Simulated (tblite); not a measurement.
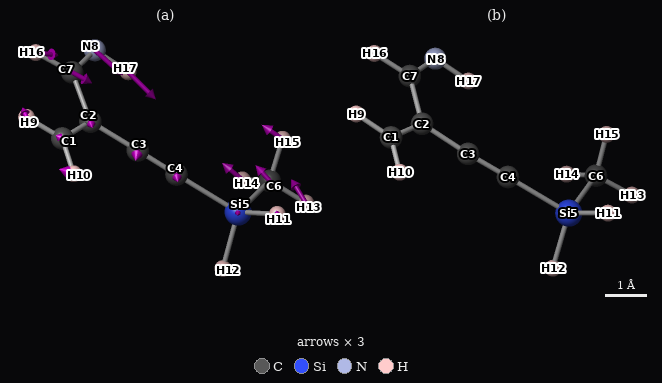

The structure of C₆H₉NSi before (left) and after (right) a relaxation, at one scale. The purple arrows give the displacements, magnified 3 times.

Style: ball-and-stick. Shown from a free direction.

Computed with tblite 0.8.0, GFN2-xTB geometry optimisation, gas phase. 

Q: Describe what moved and what it gained.

A: The energy falls by 0.179 eV in 73 geometry steps. The largest move after the best rigid fit is that of H17, 0.32 Å. Largest moves by element: H 0.32 Å, N 0.31 Å, C 0.20 Å, Si 0.04 Å. Some distances before and after: Si5–C6 1.848 → 1.898 Å, C7–N8 1.296 → 1.257 Å, C7–H16 1.109 → 1.087 Å, Si5–H12 1.490 → 1.468 Å. Bond angles that change, for instance: C3–C2–C7 121.6° → 116.3°, H11–Si5–H12 107.1° → 111.2°, C4–Si5–C6 111.7° → 107.6°. Cost: 1.7 s on 1 thread of Intel(R) Xeon(R) Processor @ 2.50GHz (shared host).
